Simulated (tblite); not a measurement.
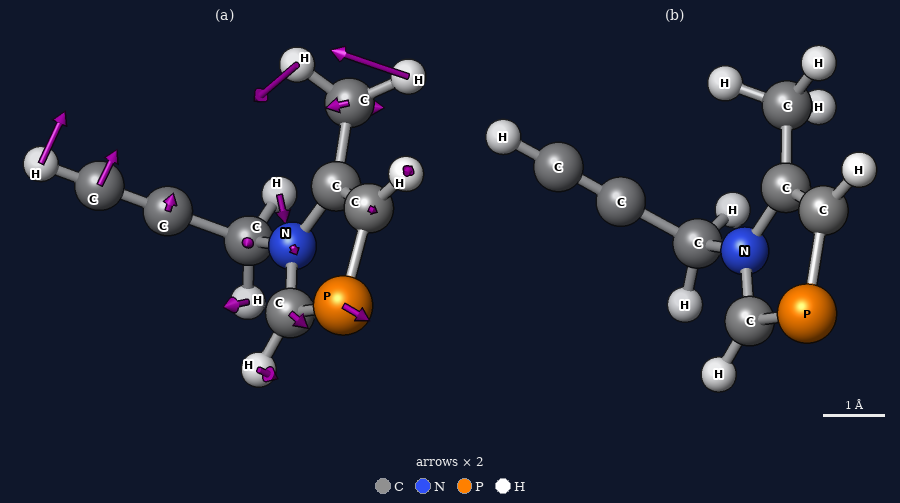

The structure of C$_{7}$H$_{8}$NP before (left) and after (right) a relaxation, at one scale. The purple arrows give the displacements, 2 times their true length.

A ball-and-stick model, seen at a tilt.

Method: GFN2-xTB geometry optimisation, gas phase in tblite. 

Question: Describe what moved and what it gained.

Answer: After 118 geometry steps the energy has fallen by 41.8 kJ/mol. An H atom moves most after the best rigid fit: 0.74 Å. By element the largest moves are H 0.74 Å, C 0.34 Å, P 0.27 Å, N 0.09 Å. Some distances before and after: C–P 1.698 → 1.758 Å, C–P 1.669 → 1.713 Å, C–H 1.121 → 1.086 Å, C–C 1.230 → 1.196 Å. Among the angles between lasting bonds that change: P–C–H 120.0° → 127.0°, N–C–H 126.0° → 119.0°, C–C–H 129.9° → 123.6°. Groups turn about C–C by about 30°.

Run time: the GFN2-xTB geometry optimisation behind this (17 atoms in its input) took 0.82 s of wall time on one thread of Arm Neoverse V1, with a peak memory of 0.18 GiB. The host was shared with other jobs.
